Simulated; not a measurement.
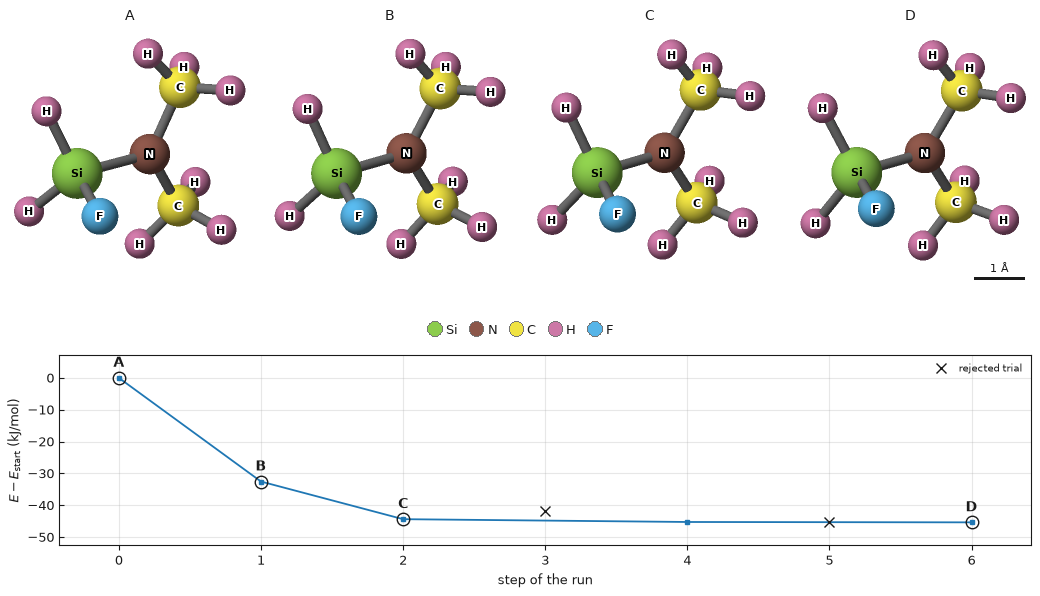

Frames of a relaxation of C$_{2}$H$_{8}$FNSi, marked on the history of the run. A ball-and-stick model, seen from a free direction.

The run prepares the start of a later molecular dynamics calculation, from a guessed geometry.

Level of theory: RKS PBE0/6-31G. (no spin polarisation; force threshold 0.02 eV/Å; at most 40 steps)

Describe the path.

Answer. An H atom moves most after the best rigid fit: 0.27 Å. By element the largest moves are H 0.27 Å, F 0.25 Å, N 0.11 Å, C 0.09 Å, Si 0.06 Å. Some distances before and after: F–Si 1.589 → 1.707 Å, N–Si 1.820 → 1.742 Å, H–Si 1.460 → 1.496 Å, C–H 1.110 → 1.094 Å. Bond angles that change, for instance: H–Si–H 109.5° → 116.5°, N–Si–F 109.5° → 115.1°, C–N–C 120.0° → 114.8°. After 4 accepted moves (6 points after the start) the energy has fallen by 45.4 kJ/mol. The largest force component goes from 3.7 to 0.019 eV/Å. The line search rejected the trial steps at points 3, 5 of the run, counted from 0. From step 0 to 1: an H atom moves most (0.09 Å), energy −32.6 kJ/mol. From step 1 to 2: the F atom moves most (0.10 Å), energy −11.8 kJ/mol. From step 2 to 6: the F atom moves most (0.12 Å), energy −1.00 kJ/mol.

Limits of the set-up: the basis has no polarisation functions, which atoms past neon need.

Time and hardware: the PBE0/6-31G relaxation behind this (13 atoms in its input) took 32 s of wall time on one thread of Arm Neoverse V2, with a peak memory of 0.17 GiB. Launch command: `dft run input.yaml --threads 1 --pin off --max-ram 2048MiB --backend cpu --events-out ev --progress --plain --runs-dir out`. The host was shared with other jobs. The program was a development build.
